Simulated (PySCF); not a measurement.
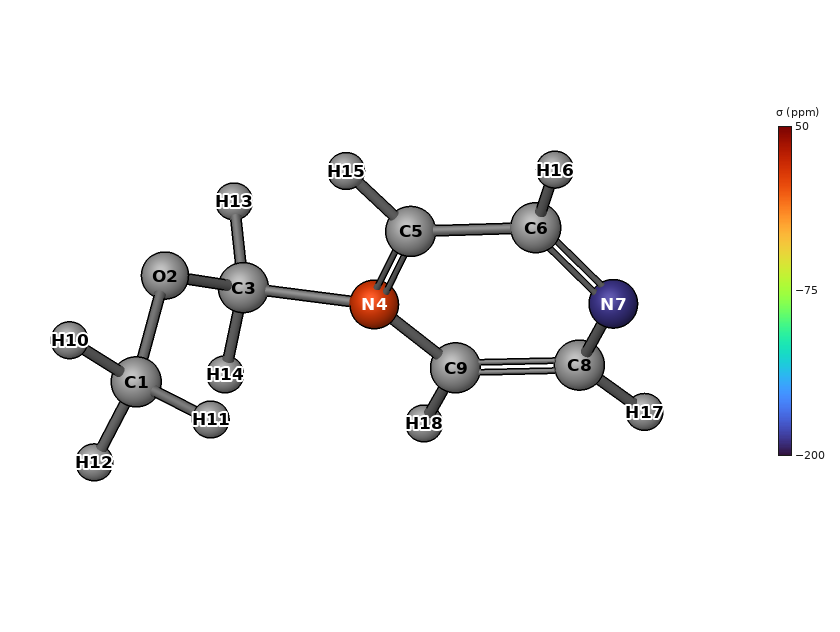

Atoms are coloured by their isotropic NMR shieldings (N only, the others grey). State: charge +1, singlet. Geometry: a frame of a GFN2-xTB molecular-dynamics simulation, not a minimum. Level of theory: GIAO PBE0/pcSseg-1 NMR shielding, non-relativistic, gas phase (PySCF 2.14.0).

List the isotropic NMR shieldings of the N atoms.

```json
{"atom": "N4", "σ (ppm)": "13.0"}
{"atom": "N7", "σ (ppm)": "−187.7"}
```

Timing: the PBE0/pcSseg-1 NMR shielding run behind this (18 atoms in its input) took 24 s of wall time on one thread (processor not recorded).
